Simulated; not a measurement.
# Calculations on C3H8FNO

**1. Relaxation**

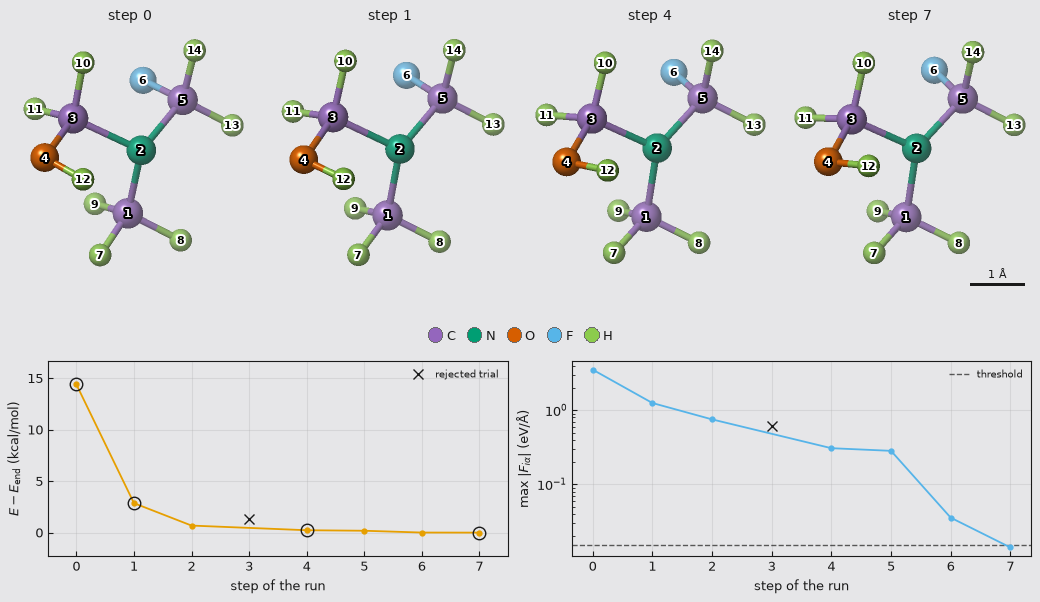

Frames of a relaxation of C$_{3}$H$_{8}$FNO, marked on the history of the run. A ball-and-stick model, seen from a free direction.

The run was meant to prepare an end point of a later path (torsion) calculation, from a guessed geometry; whether the relaxed structure still is that end point isn't judged here.

Level of theory: RKS B3LYP/def2-SVP.

The input:
```yaml
crystal:
  periodic: [false, false, false]
  atoms:
    - { symbol: C, position_ang: [-0.8211, 0.6642, -0.8049] }
    - { symbol: "N", position_ang: [0.2924, -0.0387, -0.3339] }
    - { symbol: C, position_ang: [-0.1548, -1.1295, 0.5113] }
    - { symbol: O, position_ang: [-0.6586, -2.1163, -0.2733] }
    - { symbol: C, position_ang: [1.1631, 0.8542, 0.4094] }
    - { symbol: F, position_ang: [0.4953, 1.3425, 1.5138] }
    - { symbol: H, position_ang: [-1.4879, 0.0727, -1.4262] }
    - { symbol: H, position_ang: [-0.5146, 1.5533, -1.4693] }
    - { symbol: H, position_ang: [-1.4701, 1.1403, 0.0408] }
    - { symbol: H, position_ang: [0.744, -1.6027, 1.0291] }
    - { symbol: H, position_ang: [-0.8303, -0.826, 1.3344] }
    - { symbol: H, position_ang: [-0.2424, -2.0492, -1.1002] }
    - { symbol: H, position_ang: [1.4319, 1.7452, -0.1908] }
    - { symbol: H, position_ang: [2.0402, 0.3607, 0.7886] }
basis:
  gaussian: { orbitals: def2-SVP }
hamiltonian:
  xc: b3lyp
relax:
  f_tol: 0.015
  max_steps: 40
```

Command:
```bash
dft run input.yaml --threads 2 --pin off --max-ram 3072MiB --backend cpu --events-out ev --progress --plain --runs-dir out
```

> What happens along the run?

H12 moves most after the best rigid fit: 0.37 Å. By element the largest moves are H 0.37 Å, F 0.30 Å, N 0.21 Å, C 0.17 Å, O 0.13 Å. Among the contacts that change: C1–N2 1.398 → 1.459 Å, C1–H9 1.168 → 1.107 Å, C1–H8 1.151 → 1.101 Å, N2–C5 1.452 → 1.407 Å. Bond angles that change, for instance: O4–C3–H11 113.7° → 105.5°, O4–C3–H10 104.7° → 112.5°, C1–N2–C5 109.9° → 116.2°. Among other motions, groups turn about C3–O4 by about 25°. The energy falls by 14.4 kcal/mol in 6 accepted moves (7 points after the start). The largest force component goes from 3.5 to 0.014 eV/Å. The line search rejected the trial step at point 3 of the run, counted from 0. From step 0 to 1: F6 moves most (0.13 Å), energy −11.5 kcal/mol. From step 1 to 4: H12 moves most (0.23 Å), energy −2.63 kcal/mol. From step 4 to 7: H12 moves most (0.09 Å), energy −0.23 kcal/mol.

| step | E − E(0), kcal/mol | largest force component, eV/Å | note |
| --- | --- | --- | --- |
| 0 | 0.00 | 3.5309 |  |
| 1 | -11.53 | 1.2525 |  |
| 2 | -13.71 | 0.7525 |  |
| 3 | -13.12 | 0.6104 | rejected |
| 4 | -14.16 | 0.3074 |  |
| 5 | -14.21 | 0.2831 |  |
| 6 | -14.39 | 0.0355 |  |
| 7 | -14.40 | 0.0141 |  |

**2. Relaxation**

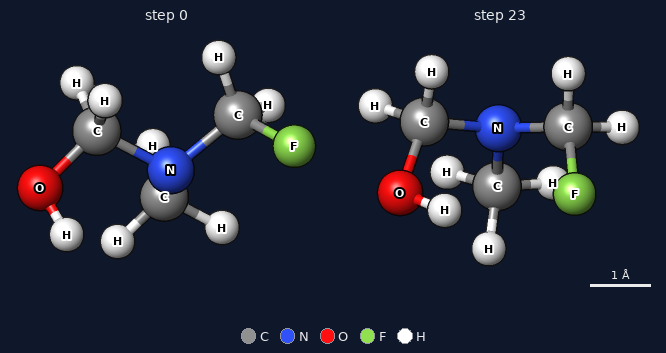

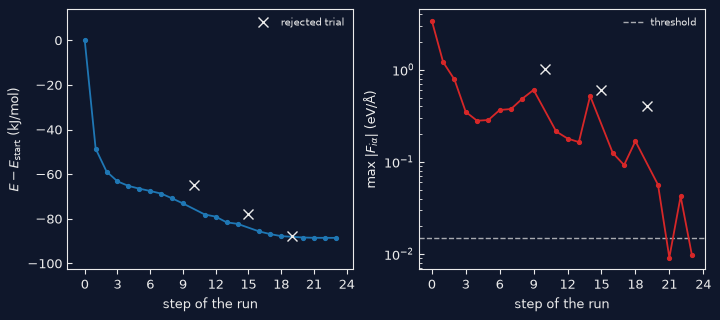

First and last geometry of a relaxation of C₃H₈FNO, with the history of the run. Style: ball-and-stick. Shown from a free direction.

The run was meant to prepare an end point of a later path (torsion) calculation, from a guessed geometry; whether the relaxed structure still is that end point isn't judged here.

All numbers below come from an electronic-structure code, RKS B3LYP/def2-SVP.

The input:
```yaml
crystal:
  periodic: [false, false, false]
  atoms:
    - { symbol: C, position_ang: [-0.8211, 0.6642, -0.8049] }
    - { symbol: "N", position_ang: [0.2924, -0.0387, -0.3339] }
    - { symbol: C, position_ang: [-0.1548, -1.1295, 0.5113] }
    - { symbol: O, position_ang: [-0.6586, -2.1163, -0.2733] }
    - { symbol: C, position_ang: [1.1631, 0.8542, 0.4094] }
    - { symbol: F, position_ang: [2.38891, 0.93814, -0.21863] }
    - { symbol: H, position_ang: [-1.4879, 0.0727, -1.4262] }
    - { symbol: H, position_ang: [-0.5146, 1.5533, -1.4693] }
    - { symbol: H, position_ang: [-1.4701, 1.1403, 0.0408] }
    - { symbol: H, position_ang: [0.744, -1.6027, 1.0291] }
    - { symbol: H, position_ang: [-0.8303, -0.826, 1.3344] }
    - { symbol: H, position_ang: [-0.2424, -2.0492, -1.1002] }
    - { symbol: H, position_ang: [1.37634, 0.45753, 1.42111] }
    - { symbol: H, position_ang: [0.78573, 1.86018, 0.45681] }
basis:
  gaussian: { orbitals: def2-SVP }
hamiltonian:
  xc: b3lyp
relax:
  f_tol: 0.015
  max_steps: 40
```

Launched with:
```bash
dft run input.yaml --threads 2 --pin off --max-ram 3072MiB --backend cpu --events-out ev --progress --plain --runs-dir out
```

### Read the history and describe the run.

It converged. The atom that moves furthest after the best rigid fit is F6 (1.20 Å). By element the largest moves are F 1.20 Å, H 1.03 Å, N 0.87 Å, O 0.53 Å, C 0.33 Å. Among the contacts that change: C1–H9 1.168 → 1.101 Å, C1–N2 1.398 → 1.460 Å, C1–H8 1.151 → 1.101 Å, C3–O4 1.358 → 1.408 Å. Among the angles between lasting bonds that change: O4–C3–H11 113.7° → 106.1°, O4–C3–H10 104.7° → 111.8°, C1–N2–C5 109.9° → 116.4°. Among other motions, groups turn about C3–O4 by about 25°. Over 20 accepted moves (23 points after the start) the energy falls by 88.5 kJ/mol. Largest force component: 3.4 eV/Å at the start, 0.0097 eV/Å at the end. The line search rejected the trial steps at points 10, 15, 19 of the run, counted from 0. The forces were under the threshold at step 21 (counted from 0), but the run went on from there. The run took 92 s on 2 threads of Arm Neoverse V2, on a shared host, peak memory 0.3 GiB.

**3. Path**

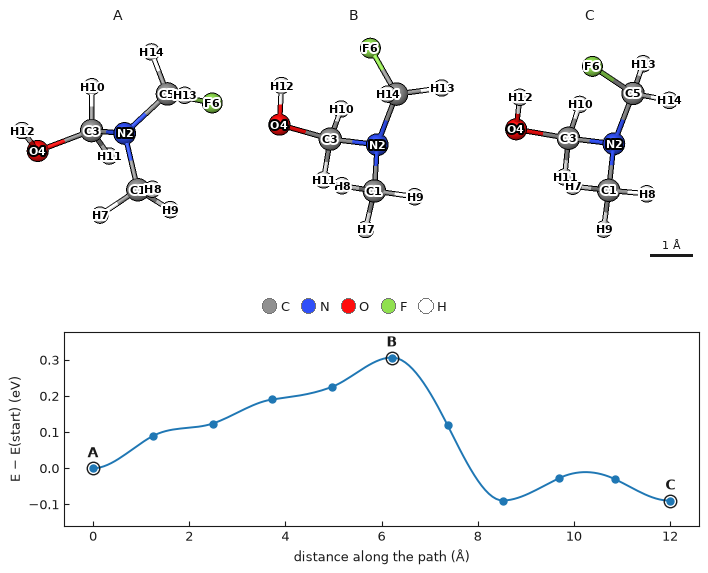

A nudged-elastic-band calculation for C3H8FNO. Images are numbered from 0 (start) to 10 (end). Frames A to C are images 0, 5, 10. Style: ball-and-stick. Shown from a free direction.

Level of theory: RKS B3LYP/def2-SVP. Run with 9 movable images; climbing image; force threshold 0.03 eV/Å; iteration limit 38; starting path by image-dependent pair potential.

### Read off the barrier and say what moves.

The path has more than one stage, and so few images may leave a stage unresolved. No bond forms or breaks between the ends. Among the angles between lasting bonds that change up to the highest image: N2–C3–H11 112.5° → 107.1°, C1–N2–C5 116.2° → 112.3°. Forward barrier 0.31 eV, backward barrier 0.40 eV, with image 5 at the top; the reaction energy is −0.09 eV. The profile has 2 maxima (images 5, 8) with a dip at image 7 (−0.09 eV), so the process runs in steps. The band converged in 33 iterations. The largest component of the band force went from 3.3 to 0.024 eV/Å. The climbing image converged on the top of the path. Its vibrational analysis gives one imaginary mode (137i cm⁻¹), as a transition state must have.
